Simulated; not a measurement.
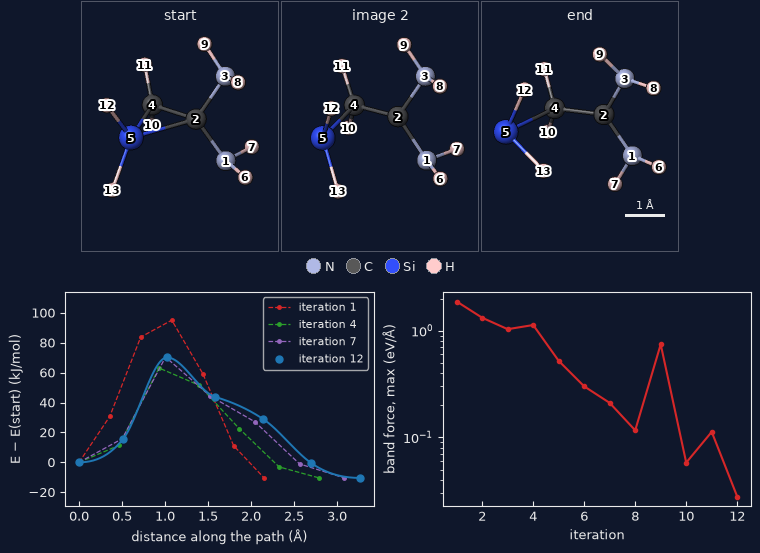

A search for the minimum-energy path of C₂H₈N₂Si by the nudged elastic band. Images are numbered from 0 (start) to 6 (end). The plot follows the band through its iterations. The picture is a ball-and-stick view, seen at a tilt.

Computed with RKS BHLYP-D4/6-31G*.

Input file:
```yaml
crystal:
  periodic: [false, false, false]
  atoms:
    - { symbol: "N", position_ang: [-1.107974, 1.141056, -0.436272] }
    - { symbol: C, position_ang: [-0.326087, 0.027003, 0.013829] }
    - { symbol: "N", position_ang: [-1.095932, -1.102563, 0.48323] }
    - { symbol: C, position_ang: [0.795002, -0.330211, -0.965368] }
    - { symbol: Si, position_ang: [1.401705, 0.476658, 0.598905] }
    - { symbol: H, position_ang: [-1.597903, 1.566241, 0.334962] }
    - { symbol: H, position_ang: [-1.809343, 0.805381, -1.084877] }
    - { symbol: H, position_ang: [-1.406838, -0.963415, 1.432359] }
    - { symbol: H, position_ang: [-0.558241, -1.954107, 0.467773] }
    - { symbol: H, position_ang: [0.786248, 0.234338, -1.885422] }
    - { symbol: H, position_ang: [0.980532, -1.385413, -1.116658] }
    - { symbol: H, position_ang: [2.049417, -0.403925, 1.584708] }
    - { symbol: H, position_ang: [1.909714, 1.854256, 0.587633] }
basis:
  gaussian: { orbitals: "6-31G*" }
hamiltonian:
  xc: { name: BHLYP }
  dispersion: d4
neb:
  order_check: false
  images: 5
  f_tol: 0.05
  max_iterations: 60
  initial_path: idpp
  final_atoms:
    - { symbol: "N", position_ang: [-1.35886186, 0.86670938, -0.47429041] }
    - { symbol: C, position_ang: [-0.52562173, -0.16022469, -0.23994821] }
    - { symbol: "N", position_ang: [-0.89652601, -1.0581515, 0.68946214] }
    - { symbol: C, position_ang: [0.6721479, -0.31764853, -0.98359302] }
    - { symbol: Si, position_ang: [2.13965482, 0.4699838, 0.2559452] }
    - { symbol: H, position_ang: [-1.96101616, 1.19064342, 0.25853973] }
    - { symbol: H, position_ang: [-1.02265381, 1.58767456, -1.08211528] }
    - { symbol: H, position_ang: [-1.56291108, -0.78408604, 1.38616651] }
    - { symbol: H, position_ang: [-0.15250736, -1.63018121, 1.04389263] }
    - { symbol: H, position_ang: [0.6763028, 0.23417618, -1.91374108] }
    - { symbol: H, position_ang: [0.96057646, -1.34877231, -1.13452478] }
    - { symbol: H, position_ang: [1.85671277, -0.58121328, 1.33131766] }
    - { symbol: H, position_ang: [1.19500326, 1.49638922, 0.87769091] }
```

Run as
```bash
dft run input.yaml --threads 2 --pin off --max-ram 3072MiB --backend cpu --events-out ev --progress --plain --runs-dir out
```

Q: Judge this run.

A: The result is final at these settings. The band converged in 12 iterations. The largest component of the band force went from 1.9 to 0.028 eV/Å. The climbing image converged on the top of the path. Its vibrational analysis gives one imaginary mode (509i cm⁻¹), as a transition state must have. The first iteration put the highest image at 95.1 kJ/mol. The energy climbs by 70.1 kJ/mol to image 2 and then falls by 80.6 kJ/mol, so the end point sits at −10.4 kJ/mol.

The run took 2.6 min on 2 threads of Arm Neoverse V2, on a shared host, peak memory 0.21 GiB.
